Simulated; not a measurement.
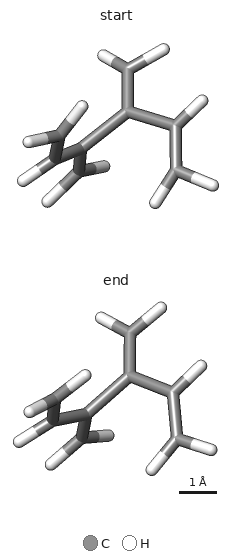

The structure of C8H10 before (top) and after (bottom) a relaxation, at one scale.

Style: stick. Shown from a free direction.

Method: RKS rPW86-PBE-d3bjatm/def2-TZVP.

Input
```yaml
crystal:
  periodic: [false, false, false]
  atoms:
    - {symbol: C, position_ang: [0.714441, 1.292404, -1.531738]}
    - {symbol: C, position_ang: [1.497771, 0.716211, -0.724301]}
    - {symbol: C, position_ang: [0.751175, 0.030959, 0.508916]}
    - {symbol: C, position_ang: [1.477792, -0.375336, 1.517388]}
    - {symbol: C, position_ang: [-0.888376, -0.027482, 0.710023]}
    - {symbol: C, position_ang: [-1.442857, 0.783065, 1.347167]}
    - {symbol: C, position_ang: [-1.528867, -0.733033, -0.027881]}
    - {symbol: C, position_ang: [-0.869880, -1.699827, -1.044849]}
    - {symbol: H, position_ang: [-0.314370, 1.541680, -1.612819]}
    - {symbol: H, position_ang: [1.210781, 1.905937, -2.490963]}
    - {symbol: H, position_ang: [2.512739, 0.650437, -0.832693]}
    - {symbol: H, position_ang: [1.198745, -0.725931, 2.433926]}
    - {symbol: H, position_ang: [2.575441, -0.169120, 1.338516]}
    - {symbol: H, position_ang: [-0.934029, 1.576410, 2.054146]}
    - {symbol: H, position_ang: [-2.651173, 0.892885, 1.526538]}
    - {symbol: H, position_ang: [-2.551021, -0.945760, -0.090674]}
    - {symbol: H, position_ang: [0.149077, -1.970161, -1.231045]}
    - {symbol: H, position_ang: [-1.541434, -2.455588, -1.526344]}
basis:
  gaussian: {orbitals: def2-TZVP}
hamiltonian: {xc: {name: rPW86-PBE}, dispersion: d3bjatm}
relax: {f_tol: 0.001, max_steps: 2}
output: {forces: true}
```

Launched with:
```bash
dft run in.yaml --threads 2 --pin off --events-out ev --progress --plain --max-ram 32768MiB --backend cuda --devices 0, --max-vram 18GiB
```

Q: What changed between the two?

A: The relaxation stopped without meeting its thresholds, so the last structure isn't shown to be converged. The input was poor on purpose: steps. H13 moves most after the best rigid fit: 0.19 Å. By element the largest moves are H 0.19 Å, C 0.16 Å. Near-neighbour distances that change, for instance: C5–C7 1.205 → 1.365 Å, C5–C6 1.171 → 1.311 Å, C7–C8 1.550 → 1.418 Å, C1–H10 1.242 → 1.148 Å. Bond angles that change, for instance: C2–C3–C5 125.0° → 115.6°, C1–C2–C3 113.5° → 121.4°, C3–C2–H11 121.2° → 114.2°. After 1 geometry step the energy has fallen by 483.8 kJ/mol. Largest force component: 16 eV/Å at the start, 5.3 eV/Å at the end.

Time and hardware: the run behind this (18 atoms in its input) lasted 17 s of wall time on one NVIDIA H100 GPU, with 2 threads of AMD EPYC 7R13. The host and GPU were shared, so the time is rough. The program was a development build.
